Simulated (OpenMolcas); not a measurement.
# BClO (boron chloride oxide): a chain of runs

We compute a single-point energy (HF/STO-3G), then the energy (CASSCF(2,2)/STO-3G), then the energy (CASPT2(2,2)/STO-3G), then the energy (SC-NEVPT2(2,2)/STO-3G), then a single-point energy (MRCI(2,2)/STO-3G) of BClO (boron chloride oxide). 

The results are computed with OpenMolcas 26.06.

1 further run of the same task is left out (for a known fault of the program).

## 1. The molecule

BClO: 3 atoms, total charge 0, spin state singlet. SMILES: `O=BCl`. Geometry: relaxed at GFN2-xTB.

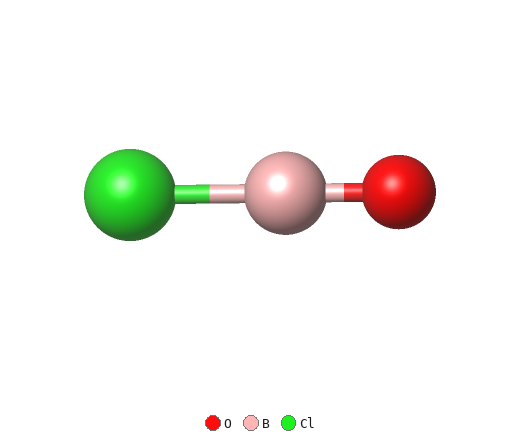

The structure, seen from a chosen angle (oxygen red, boron pink, chlorine green).

## 2. The energy at HF/STO-3G (run 1)

The input, input.xyz:

```xyz
3

O      1.019560     0.606200     0.626990
B      0.113080     0.066620     0.069470
Cl    -1.132640    -0.672810    -0.696460
```

The input, step1.input:

```
&GATEWAY
  BasLib=$CurrDir
  Coord=input.xyz
  Basis=STO-3G
  Group=NoSym

&SEWARD

&SCF
  PrOrbitals=1 1
```

The basis set STO-3G is read from a file made from the Basis Set Exchange's data (not shown).

Command:

```sh
export MOLCAS_MEM=1860
pymolcas step1.input > step1.log
```

The log of the run:

```text
--- Start Module: gateway ---
[...]
--- Stop Module: gateway /rc=_RC_ALL_IS_WELL_ ---
--- Start Module: seward ---
[...]
      Basis functions           19
--- Stop Module: seward /rc=_RC_ALL_IS_WELL_ ---
--- Start Module: scf ---
[...]
       Convergence after  10 Iterations
[...]
::    Total SCF energy                               -552.8627269406
[...]
      Total spin, S                                     0.0000000000
[...]
      Total electronic charge=   30.000000
      Total            charge=   -0.000000
[...]
      Dipole Moment (debye):
      Origin of the operator (angstrom)=   -0.3559   -0.2113   -0.2188
                   X= -4.1032E-01               Y= -2.4652E-01               Z= -2.5262E-01           Total=  5.4125E-01
      Quadrupole Moment (debye*angstrom):
[...]
--- Stop Module: scf /rc=_RC_ALL_IS_WELL_ ---
[...]
```

Wall time 1.6 s (1 thread of Arm Neoverse V2, shared host); peak memory 0.37 GiB.

## 3. The energy at CASSCF(2,2)/STO-3G (run 2)

input.xyz is that of step 2.

The input, step2.inp:

```
* BClO CASSCF
&gateway
baslib = $CurrDir
coord = input.xyz
basis = STO-3G
group = NoSym
&seward
&rasscf
fileorb = $CurrDir/step1.ScfOrb
spin = 1
nactel = 2 0 0
inactive = 14
ras2 = 2
orblisting = Nothing
orbappear = Compact
```

The basis set STO-3G is read from a file made from the Basis Set Exchange's data (not shown).

Command:

```sh
export MOLCAS_MEM=1860
pymolcas step2.inp > step2.log
```

The log of the run:

```text
--- Start Module: gateway ---
[...]
--- Stop Module: gateway /rc=_RC_ALL_IS_WELL_ ---
--- Start Module: seward ---
[...]
      Basis functions           19
--- Stop Module: seward /rc=_RC_ALL_IS_WELL_ ---
--- Start Module: rasscf ---
[...]
      Number of active orbitals                  2
[...]
      Spin quantum number                      0.0
[...]
      Active orbitals                            2
[...]
      Number of CSFs                             3
[...]
      Number of root(s) required                 1
[...]
      Convergence after 22 iterations
[...]
      printout of CI-coefficients larger than  0.05 for root  1
      energy=    -552.887696
      conf/sym  11     Coeff  Weight
             1  20   0.98583 0.97187
             3  02  -0.16772 0.02813
      Natural orbitals and occupation numbers for root  1
      sym 1:   1.943739   0.056261
      ************************************************************************************************************************
      *                                                    Final results                                                     *
[...]
::    RASSCF root number  1 Total energy:   -552.88769579
[...]
      Total electronic charge=   30.000000
      Total            charge=   -0.000000
[...]
      Dipole Moment (debye):
      Origin of the operator (angstrom)=   -0.3559   -0.2113   -0.2188
                   X= -1.4471E-01               Y= -8.7461E-02               Z= -8.9150E-02           Total=  1.9115E-01
      Quadrupole Moment (debye*angstrom):
[...]
--- Stop Module: rasscf /rc=_RC_ALL_IS_WELL_ ---
[...]
```

It took 1.9 s on 1 thread of Arm Neoverse V2, shared host; peak memory 0.37 GiB.

## 4. The energy at CASPT2(2,2)/STO-3G (run 3)

input.xyz is that of step 3.

The input, step3.input:

```
* BClO CASPT2
>>> EXPORT MOLCAS_PRINT=2

&gateway
  baslib = $CurrDir
  coord = input.xyz
  basis = STO-3G
  group = NoSym

&seward

&rasscf
  fileorb = $CurrDir/step2.RasOrb
  spin = 1
  nactel = 2 0 0
  inactive = 14
  ras2 = 2
  orblisting = Nothing
  orbappear = Compact

&caspt2
  imaginary = 0.1
  frozen = 7
```

The basis set STO-3G is read from a file made from the Basis Set Exchange's data (not shown).

Command:

```sh
export MOLCAS_MEM=1860
pymolcas step3.input > step3.log
```

The log of the run:

```text
--- Start Module: gateway ---
[...]
--- Stop Module: gateway /rc=_RC_ALL_IS_WELL_ ---
[...]
      Basis functions           19
[...]
--- Start Module: rasscf ---
[...]
      Number of active orbitals                  2
[...]
      Spin quantum number                      0.0
[...]
      Active orbitals                            2
[...]
      Number of CSFs                             3
[...]
      Number of root(s) required                 1
[...]
      Convergence after  5 iterations
[...]
      printout of CI-coefficients larger than  0.05 for root  1
      energy=    -552.887696
      conf/sym  11     Coeff  Weight
             1  20   0.98586 0.97191
             3  02  -0.16759 0.02809
      Natural orbitals and occupation numbers for root  1
      sym 1:   1.943828   0.056172
      ************************************************************************************************************************
      *                                                    Final results                                                     *
[...]
::    RASSCF root number  1 Total energy:   -552.88769606
[...]
      Total electronic charge=   30.000000
      Total            charge=   -0.000000
[...]
      Dipole Moment (debye):
      Origin of the operator (angstrom)=   -0.3559   -0.2113   -0.2188
                   X= -1.4321E-01               Y= -8.6560E-02               Z= -8.8227E-02           Total=  1.8917E-01
      Quadrupole Moment (debye*angstrom):
[...]
--- Stop Module: rasscf /rc=_RC_ALL_IS_WELL_ ---
--- Start Module: caspt2 ---
[...]
 ###    WARNING: User changed nr of frozen orbitals.                         ###
 ###############################################################################
[...]
      E2 (Variational):          -0.0942108124
      Total energy:            -552.9819068713
[...]
      Reference weight:           0.95575
[...]
::    CASPT2 Root  1     Total energy:   -552.98190687
[...]
--- Stop Module: caspt2 /rc=_RC_ALL_IS_WELL_ ---
[...]
```

Wall time 1.6 s (1 thread of Arm Neoverse V2, shared host); peak memory 0.37 GiB.

## 5. The energy at SC-NEVPT2(2,2)/STO-3G (run 4)

input.xyz is that of step 4.

The input, step4.inp:

```
* BClO NEVPT2
>>> EXPORT MOLCAS_PRINT=2

&GATEWAY
 BASLIB=$CurrDir
 COORD=input.xyz
 BASIS=STO-3G
 GROUP=NoSym

&SEWARD

&RASSCF
 FILEORB=$CurrDir/step2.RasOrb
 SPIN=1
 NACTEL=2 0 0
 INACTIVE=14
 RAS2=2
 ORBLISTING=Nothing
 ORBAPPEAR=Compact

&CASPT2
 SC-NEVPT2
 FROZEN=7
```

The basis set STO-3G is read from a file made from the Basis Set Exchange's data (not shown).

Command:

```sh
export MOLCAS_MEM=1860
pymolcas step4.inp > step4.log
```

The log of the run:

```text
--- Start Module: gateway ---
[...]
--- Stop Module: gateway /rc=_RC_ALL_IS_WELL_ ---
[...]
      Basis functions           19
[...]
--- Start Module: rasscf ---
[...]
      Number of active orbitals                  2
[...]
      Spin quantum number                      0.0
[...]
      Active orbitals                            2
[...]
      Number of CSFs                             3
[...]
      Number of root(s) required                 1
[...]
      Convergence after  5 iterations
[...]
      printout of CI-coefficients larger than  0.05 for root  1
      energy=    -552.887696
      conf/sym  11     Coeff  Weight
             1  20   0.98586 0.97191
             3  02  -0.16759 0.02809
      Natural orbitals and occupation numbers for root  1
      sym 1:   1.943828   0.056172
      ************************************************************************************************************************
      *                                                    Final results                                                     *
[...]
::    RASSCF root number  1 Total energy:   -552.88769606
[...]
      Total electronic charge=   30.000000
      Total            charge=   -0.000000
[...]
      Dipole Moment (debye):
      Origin of the operator (angstrom)=   -0.3559   -0.2113   -0.2188
                   X= -1.4321E-01               Y= -8.6560E-02               Z= -8.8227E-02           Total=  1.8917E-01
      Quadrupole Moment (debye*angstrom):
[...]
--- Stop Module: rasscf /rc=_RC_ALL_IS_WELL_ ---
--- Start Module: caspt2 ---
[...]
 ###    WARNING: User changed nr of frozen orbitals.                         ###
 ###############################################################################
[...]
      E2 (Variational):          -0.1014208496
[...]
      E2 (Variational):          -0.1011805969
      Total energy:            -552.9888766559
[...]
      Reference weight:           0.94798
[...]
::    SC-NEVPT2 Root  1     Total energy:   -552.98887666
[...]
--- Stop Module: caspt2 /rc=_RC_ALL_IS_WELL_ ---
[...]
```

Run time: 1.6 s. Hardware: 1 thread of Arm Neoverse V2, shared host; peak memory 0.37 GiB.

## 6. The energy at MRCI(2,2)/STO-3G (run 5)

input.xyz is that of step 5.

The input, step5.inp:

```
>>> EXPORT MOLCAS_PRINT=2

&GATEWAY
  BASLIB=$CurrDir
  COORD=input.xyz
  BASIS=STO-3G
  GROUP=NoSym

&SEWARD

&RASSCF
  FILEORB=$CurrDir/step2.RasOrb
  SPIN=1
  NACTEL=2 0 0
  INACTIVE=14
  RAS2=2
  ORBLISTING=Nothing
  ORBAPPEAR=Compact

&MOTRA
  LUMORB
  FROZEN=7

&GUGA
  ELECTRONS=16
  SPIN=1
  INACTIVE=7
  ACTIVE=2
  CIALL=1

&MRCI
  SDCI
```

The basis set STO-3G is read from a file made from the Basis Set Exchange's data (not shown).

Command:

```sh
export MOLCAS_MEM=1860
pymolcas step5.inp > step5.log
```

The log of the run:

```text
--- Start Module: gateway ---
[...]
--- Stop Module: gateway /rc=_RC_ALL_IS_WELL_ ---
[...]
      Basis functions           19
[...]
      Number of active orbitals                  2
[...]
      Spin quantum number                      0.0
[...]
      Active orbitals                            2
[...]
      Number of CSFs                             3
[...]
      Number of root(s) required                 1
[...]
      Convergence after  5 iterations
[...]
      printout of CI-coefficients larger than  0.05 for root  1
      energy=    -552.887696
      conf/sym  11     Coeff  Weight
             1  20   0.98586 0.97191
             3  02  -0.16759 0.02809
      Natural orbitals and occupation numbers for root  1
      sym 1:   1.943828   0.056172
      ************************************************************************************************************************
      *                                                    Final results                                                     *
[...]
::    RASSCF root number  1 Total energy:   -552.88769606
[...]
      Dipole Moment (debye):
      Origin of the operator (angstrom)=   -0.3559   -0.2113   -0.2188
                   X= -1.4321E-01               Y= -8.6560E-02               Z= -8.8227E-02           Total=  1.8917E-01
      Quadrupole Moment (debye*angstrom):
[...]
      *** WARNING: Default frozen orbitals is overwritten by user input.
      *** Default values:   7
[...]
--- Start Module: guga ---
[...]
--- Stop Module: guga /rc=_RC_ALL_IS_WELL_ ---
--- Start Module: mrci ---
[...]
       (But an ACPF correction will be computed)
       USE THE DEFAULT ACPF G-VALUE GFAC=  0.12500000000000000
[...]
                      CI ENERGY:  -552.99719987
[...]
                ACPF CORRECTION:    -0.00725543
[...]
      Total electronic charge=   30.000000
      Total            charge=   -0.000000
[...]
     ACPF CORRECTION:     -0.00725543
[...]
  CI State   1     Total energy:   -552.99719987     QDav:     -0.00837115     QACPF:     -0.00725543
[...]
--- Stop Module: mrci /rc=_RC_ALL_IS_WELL_ ---
[...]
```

Run time: 1.9 s. Hardware: 1 thread of Arm Neoverse V2, shared host; peak memory 0.37 GiB.

## 7. What came out

| quantity | value |
| --- | --- |
| run 1, HF/STO-3G: total energy | -552.86273 Eh |
| run 1, HF/STO-3G: dipole moment | 0.54 D |
| run 1, HF/STO-3G: HOMO energy | -11.25 eV |
| run 1, HF/STO-3G: LUMO energy | 9.32 eV |
| run 1, HF/STO-3G: HOMO–LUMO gap | 20.57 eV |
| run 2, CASSCF(2,2)/STO-3G: total energy | -552.88770 Eh |
| run 2, CASSCF(2,2)/STO-3G: dipole moment (CASSCF density) | 0.19 D |
| run 3, CASPT2(2,2)/STO-3G: total energy | -552.98191 Eh |
| run 3, CASPT2(2,2)/STO-3G: dipole moment (CASSCF density) | 0.19 D |
| run 4, SC-NEVPT2(2,2)/STO-3G: total energy | -552.98888 Eh |
| run 4, SC-NEVPT2(2,2)/STO-3G: dipole moment (CASSCF density) | 0.19 D |
| run 5, MRCI(2,2)/STO-3G: total energy | -552.99720 Eh |
| run 5, MRCI(2,2)/STO-3G: dipole moment (CASSCF density) | 0.19 D |

**Reading.** Mulliken charges (run 2, CASSCF(2,2)/STO-3G) run from -0.23 on O1 to +0.38 on B2. Mulliken charges (run 5, MRCI(2,2)/STO-3G) of the CASSCF density run from -0.23 on O1 to +0.38 on B2; they depend strongly on the basis.
